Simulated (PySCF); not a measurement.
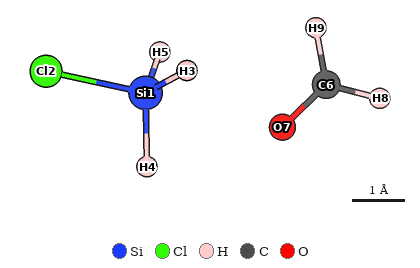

Figure 1. The starting structure (ball-and-stick view, seen at a tilt; atoms are numbered from 1 in the order of the input). Bond lengths as drawn: Cl–Si 2.04 Å, C–H 1.09 to 1.12 Å, C–O 1.19 Å and H–Si 1.43 to 1.50 Å.

# Geometry relaxation, with input and output: CH5ClOSi

- system: CH5ClOSi
- method: PBE0-D3(BJ)/def2-SVPD geometry optimisation, gas phase (PySCF 2.14.0)

**The input**
```
{"job": {"xc": "PBE0", "basis": "def2-SVPD", "d3": "d3bj", "grid": 2, "kind": "geom", "shake": 0.01}, "charge": 0, "multiplicity": 1, "parts": [{"atoms": "0-4", "charge": 0, "multiplicity": 1}, {"atoms": "5-8", "charge": 0, "multiplicity": 1}]}
Si     0.033894    -0.304381     0.023114
Cl     0.677253     1.625480    -0.112419
H     -1.395322    -0.183155     0.447094
H      0.207481    -0.856076    -1.306541
H      0.845049    -0.921615     1.022904
C     -1.274519    -3.456976     1.123145
O     -0.930834    -2.933459     0.108671
H     -1.665113    -4.478491     1.148039
H     -1.191831    -2.963905     2.126415
```

The first line tells a small driver script what to run in PySCF; the rest is the geometry in Å.

Hardware: 1 CPU thread, shared host.

Launched with:
```bash
OMP_NUM_THREADS=1 python <driver script> task.json out
```

**The program's output**
```
step   0  E = -865.32554666  max force = 0.025738
step   1  E = -865.32919201  max force = 0.007095
step   2  E = -865.32942578  max force = 0.003945
step   3  E = -865.32931140  max force = 0.006877
step   4  E = -865.32952085  max force = 0.000376
step   5  E = -865.32953397  max force = 0.000642
step   6  E = -865.32955347  max force = 0.000989
step   7  E = -865.32956896  max force = 0.001145
step   8  E = -865.32958276  max force = 0.000452
step   9  E = -865.32958471  max force = 0.000126
optimisation converged
```

**Trajectory as extended XYZ (Å, eV, eV/Å), 10 frames, from step=0 to step=9**
```
9
Properties=species:S:1:pos:R:3:forces:R:3 step=0 energy=-23546.70748
Si    0.0339   -0.3044    0.0231   -1.3235  -0.0936  -0.1907
Cl    0.6773    1.6255   -0.1124    0.4506   1.1771  -0.0473
H    -1.3953   -0.1832    0.4471    0.1280  -0.1547  -0.0534
H     0.2075   -0.8561   -1.3065    0.0392  -0.3538  -0.5644
H     0.8450   -0.9216    1.0229    0.6695  -0.6254   0.8489
C    -1.2745   -3.4570    1.1232    0.1358   0.0849   0.9301
O    -0.9308   -2.9335    0.1087    0.2008   0.4440  -0.6102
H    -1.6651   -4.4785    1.1480   -0.2960  -0.6024  -0.0987
H    -1.1918   -2.9639    2.1264   -0.0046   0.1238  -0.2142
9
Properties=species:S:1:pos:R:3:forces:R:3 step=1 energy=-23546.80668
Si    0.1516   -0.2621    0.0759    0.1775   0.3229  -0.0986
Cl    0.8480    1.7475   -0.0330   -0.1543  -0.3648   0.0244
H    -1.2678   -0.1719    0.4874   -0.0732   0.0401   0.0196
H     0.3429   -0.8262   -1.2794    0.0018   0.0294  -0.0243
H     1.0023   -0.9027    1.1026    0.0719  -0.0170   0.0973
C    -0.9989   -3.3190    1.2639   -0.0516  -0.0797  -0.1497
O    -0.6730   -2.8049    0.2273   -0.0330  -0.0283   0.0309
H    -1.3993   -4.3583    1.2897    0.0397   0.0522   0.0389
H    -0.9235   -2.7823    2.2343    0.0212   0.0453   0.0615
9
Properties=species:S:1:pos:R:3:forces:R:3 step=2 energy=-23546.81304
Si    0.1602   -0.2634    0.0789    0.0540   0.2029  -0.0301
Cl    0.8358    1.7391   -0.0286   -0.0622  -0.1676   0.0171
H    -1.2643   -0.1667    0.4893    0.0119  -0.0169   0.0021
H     0.3531   -0.8176   -1.2811    0.0021  -0.0068   0.0066
H     1.0167   -0.8959    1.1139   -0.0045  -0.0227   0.0128
C    -1.0100   -3.3205    1.2568    0.1114  -0.0028   0.0166
O    -0.6896   -2.8190    0.2129   -0.0556  -0.0164  -0.0082
H    -1.3974   -4.3618    1.3082   -0.0267   0.0097  -0.0127
H    -0.9172   -2.7719    2.2221   -0.0304   0.0207  -0.0041
9
Properties=species:S:1:pos:R:3:forces:R:3 step=3 energy=-23546.80993
Si    0.1677   -0.2634    0.0813   -0.0565   0.0179   0.0274
Cl    0.8239    1.7295   -0.0175    0.0351   0.0599   0.0079
H    -1.2599   -0.1697    0.4899    0.0473  -0.0479  -0.0068
H     0.3635   -0.8108   -1.2812    0.0060  -0.0311   0.0195
H     1.0234   -0.8973    1.1223   -0.0519  -0.0227  -0.0503
C    -0.9931   -3.3253    1.2557   -0.3536   0.1322  -0.0133
O    -0.7182   -2.8347    0.1944    0.1490   0.0248   0.0037
H    -1.4000   -4.3570    1.3226    0.0984  -0.0816   0.0544
H    -0.9165   -2.7506    2.2094    0.1263  -0.0515  -0.0425
9
Properties=species:S:1:pos:R:3:forces:R:3 step=4 energy=-23546.81563
Si    0.1643   -0.2623    0.0801   -0.0086   0.0100   0.0101
Cl    0.8273    1.7307   -0.0131    0.0104   0.0151   0.0082
H    -1.2612   -0.1764    0.4883    0.0003  -0.0155  -0.0005
H     0.3612   -0.8138   -1.2802    0.0057  -0.0102   0.0015
H     1.0142   -0.9052    1.1173   -0.0173  -0.0114  -0.0170
C    -1.0068   -3.3169    1.2537    0.0126   0.0023   0.0107
O    -0.7074   -2.8302    0.1970    0.0005   0.0109  -0.0042
H    -1.3938   -4.3570    1.3239   -0.0053  -0.0057   0.0104
H    -0.9095   -2.7512    2.2094    0.0017   0.0045  -0.0193
9
Properties=species:S:1:pos:R:3:forces:R:3 step=5 energy=-23546.81598
Si    0.1621   -0.2627    0.0799   -0.0081  -0.0073   0.0055
Cl    0.8281    1.7296   -0.0050    0.0044   0.0090   0.0078
H    -1.2640   -0.1812    0.4865   -0.0002  -0.0033  -0.0035
H     0.3621   -0.8133   -1.2805    0.0032  -0.0003  -0.0009
H     1.0081   -0.9126    1.1152   -0.0059  -0.0053  -0.0051
C    -1.0046   -3.3152    1.2521    0.0098   0.0330   0.0263
O    -0.7077   -2.8302    0.1939   -0.0107  -0.0296  -0.0128
H    -1.3924   -4.3548    1.3308    0.0044   0.0005  -0.0184
H    -0.9054   -2.7446    2.2042    0.0031   0.0033   0.0012
9
Properties=species:S:1:pos:R:3:forces:R:3 step=6 energy=-23546.81651
Si    0.1564   -0.2649    0.0802   -0.0063  -0.0508  -0.0122
Cl    0.8289    1.7251    0.0202   -0.0055   0.0040   0.0068
H    -1.2720   -0.1934    0.4806   -0.0025   0.0179  -0.0088
H     0.3654   -0.8099   -1.2815   -0.0035   0.0203  -0.0046
H     0.9919   -0.9331    1.1106    0.0158   0.0048   0.0208
C    -1.0001   -3.3065    1.2508    0.0095  -0.0484  -0.0296
O    -0.7126   -2.8416    0.1810   -0.0068   0.0153  -0.0006
H    -1.3854   -4.3462    1.3457   -0.0001   0.0197   0.0165
H    -0.8915   -2.7216    2.1923   -0.0005   0.0173   0.0116
9
Properties=species:S:1:pos:R:3:forces:R:3 step=7 energy=-23546.81693
Si    0.1537   -0.2697    0.0806   -0.0058  -0.0589  -0.0063
Cl    0.8258    1.7199    0.0372    0.0022   0.0193   0.0050
H    -1.2761   -0.1989    0.4750   -0.0065   0.0128  -0.0066
H     0.3682   -0.8051   -1.2840   -0.0030   0.0153  -0.0047
H     0.9850   -0.9445    1.1107    0.0105   0.0073   0.0137
C    -0.9966   -3.3029    1.2484   -0.0013  -0.0149  -0.0086
O    -0.7176   -2.8472    0.1724   -0.0044  -0.0002  -0.0027
H    -1.3815   -4.3410    1.3586    0.0048   0.0119   0.0008
H    -0.8825   -2.7073    2.1829    0.0036   0.0073   0.0093
9
Properties=species:S:1:pos:R:3:forces:R:3 step=8 energy=-23546.81731
Si    0.1475   -0.2813    0.0807   -0.0041  -0.0232   0.0017
Cl    0.8193    1.7099    0.0684    0.0034   0.0115   0.0013
H    -1.2857   -0.2096    0.4631   -0.0022   0.0006  -0.0030
H     0.3727   -0.7965   -1.2898   -0.0008   0.0024  -0.0016
H     0.9725   -0.9645    1.1114    0.0002   0.0054   0.0017
C    -0.9900   -3.2947    1.2453   -0.0102   0.0121   0.0086
O    -0.7254   -2.8548    0.1591    0.0017  -0.0045  -0.0024
H    -1.3731   -4.3304    1.3777    0.0054   0.0000  -0.0082
H    -0.8656   -2.6834    2.1688    0.0066  -0.0043   0.0020
9
Properties=species:S:1:pos:R:3:forces:R:3 step=9 energy=-23546.81736
Si    0.1459   -0.2843    0.0806   -0.0016  -0.0034   0.0024
Cl    0.8172    1.7081    0.0721    0.0002   0.0021   0.0000
H    -1.2880   -0.2118    0.4604   -0.0011  -0.0012  -0.0015
H     0.3730   -0.7960   -1.2909    0.0006  -0.0011  -0.0001
H     0.9707   -0.9661    1.1123   -0.0017   0.0021  -0.0002
C    -0.9888   -3.2929    1.2452   -0.0035   0.0065   0.0057
O    -0.7254   -2.8530    0.1587    0.0007  -0.0008  -0.0016
H    -1.3714   -4.3287    1.3773    0.0019  -0.0008  -0.0044
H    -0.8625   -2.6822    2.1689    0.0044  -0.0035  -0.0004
```

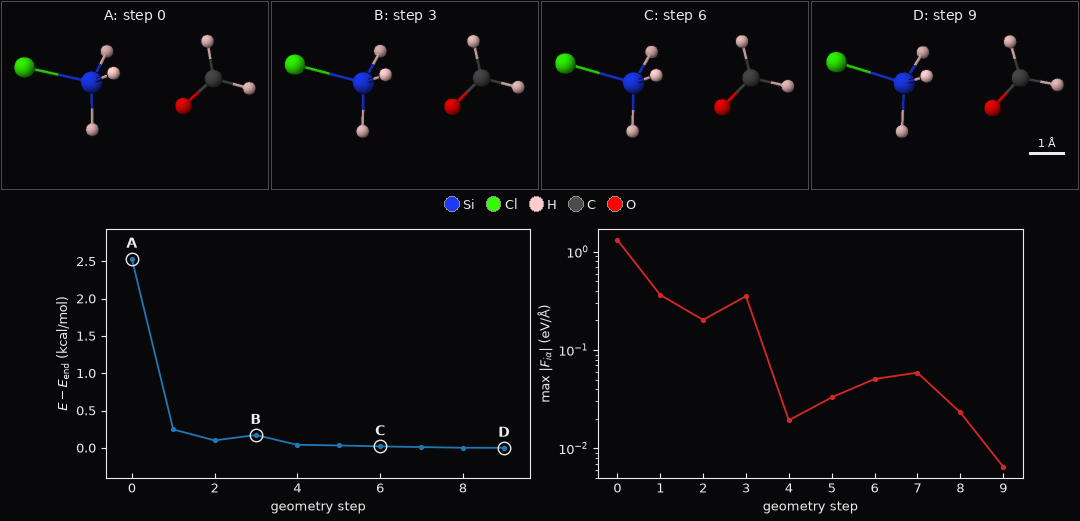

Figure 2. Frames of the relaxation (ball-and-stick view, seen at a tilt) above the curves, on which the letters mark them (steps are counted from 0).

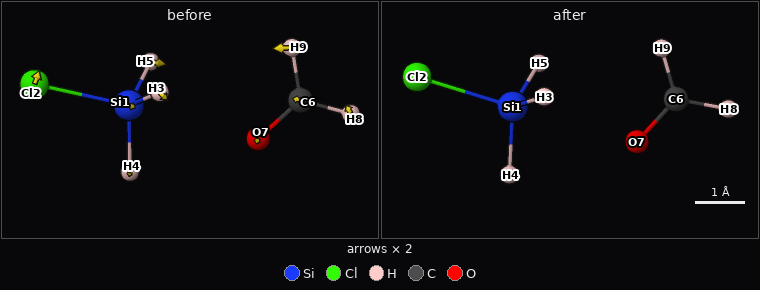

Figure 3. Before (left) and after (right) the relaxation, at one scale (ball-and-stick view, seen at a tilt). The yellow arrows give the displacements, magnified 2 times. The energy falls by 2.53 kcal/mol in 9 geometry steps. The largest force component goes from 1.3 to 0.0065 eV/Å. H9 moves most after the best rigid fit: 0.22 Å. Largest moves by element: H 0.22 Å, Cl 0.16 Å, C 0.10 Å, Si 0.09 Å, O 0.07 Å. Among the contacts that change: Si1–Cl2 2.039 → 2.102 Å, Si1–H5 1.428 → 1.486 Å, Si1–H4 1.450 → 1.481 Å, C6–H8 1.094 → 1.112 Å. Among the angles that change: H8–C6–H9 114.6° → 116.8°. (Atoms are counted from 1 in the order of the input.)

**Summary**

| quantity | value |
| --- | --- |
| outcome | converged |
| total energy | −865.329585 hartree |
| dipole moment | 4.58 D |
| point group | C1 |
| wall time | 65 s |
| peak memory | 0.57 GiB |

Hardware: one thread of Arm Neoverse V1. The machine was shared with other jobs.
